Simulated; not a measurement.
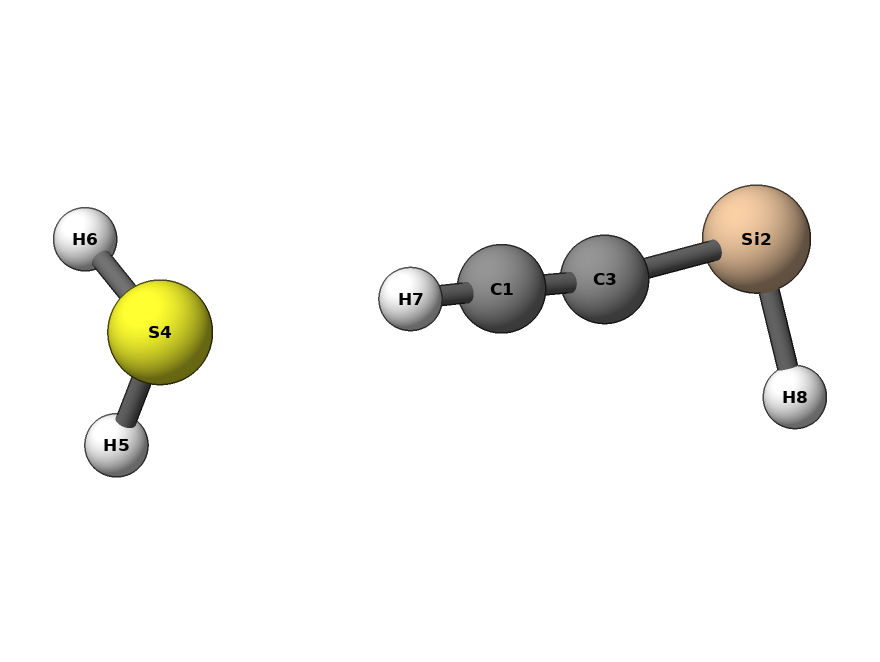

The questions are on Mulliken charges. The computed structure is the end point of a PBE0-D4/def2-TZVP optimisation. No frequency run is at hand to confirm it as a minimum. Method: RKS PBE0-D4/def2-TZVP.

List the Mulliken charges.

```json
{"atom": "C1", "value (e)": "−0.21"}
{"atom": "Si2", "value (e)": "0.13"}
{"atom": "C3", "value (e)": "−0.07"}
{"atom": "S4", "value (e)": "−0.35"}
{"atom": "H5", "value (e)": "0.18"}
{"atom": "H6", "value (e)": "0.18"}
{"atom": "H7", "value (e)": "0.15"}
{"atom": "H8", "value (e)": "−0.02"}
```

Mulliken values depend strongly on the basis set and can even reverse the polarity of a bond.

Time and hardware: the PBE0-D4/def2-TZVP run behind this (8 atoms in its input) needed 98 s on 2 threads of Arm Neoverse V2. The host was shared with other jobs. The program was a development build.
